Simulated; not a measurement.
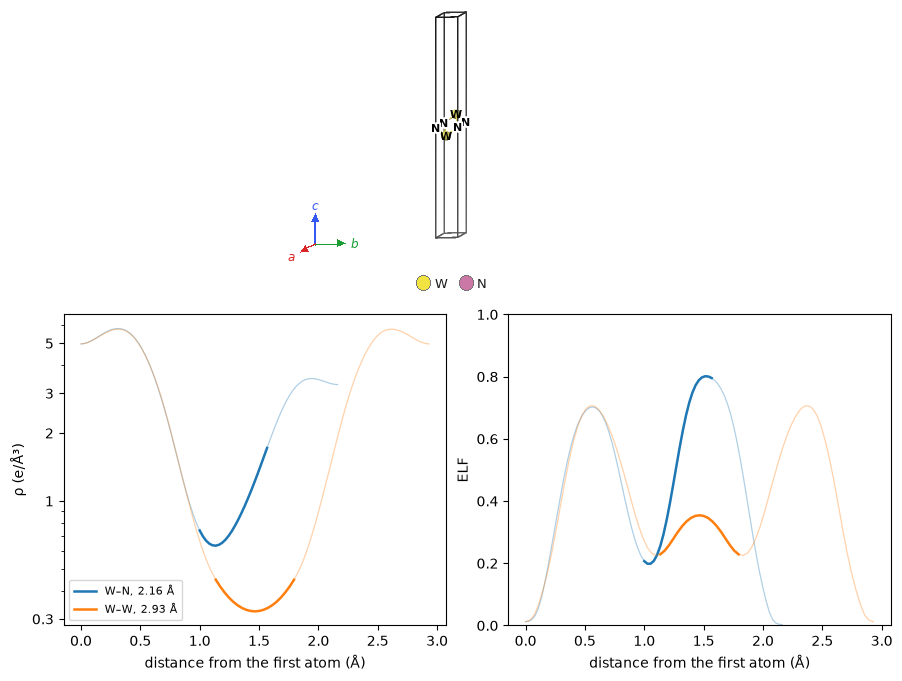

*W$_{2}$N (slab). Valence charge density (pseudo) and electron localisation function along straight lines between neighbouring atoms. Thin, pale parts lie inside the atomic spheres. The structure is drawn too.*

A point of a scan over the structure, not its minimum; not relaxed (largest force 0.4 eV/Å); computed without spin polarisation; PAW files of the earlier set (soft_1).

Computed with an electronic-structure code, DFT PBE+D3(BJ), scalar-relativistic, plane waves, PAW.

Core electrons are frozen (PAW), and the valence fields are smoothed inside the atomic spheres.

### What can be read from the curves?

W–N (2.16 Å): ρ is about 0.65 e/Å³ halfway; the ELF peaks at about 0.80 in the valence shell of N, 0.6 Å from its nucleus, and is about 0.20 at the midpoint.
W–W (2.93 Å): ρ is about 0.32 e/Å³ halfway; the ELF is about 0.35 at the midpoint.

Run time: the PBE+D3(BJ) single point behind this (3 atoms in its input) took 14 s on one thread of Arm Neoverse V2, with a peak memory of 0.47 GiB. The host was shared, and the program was a development build.
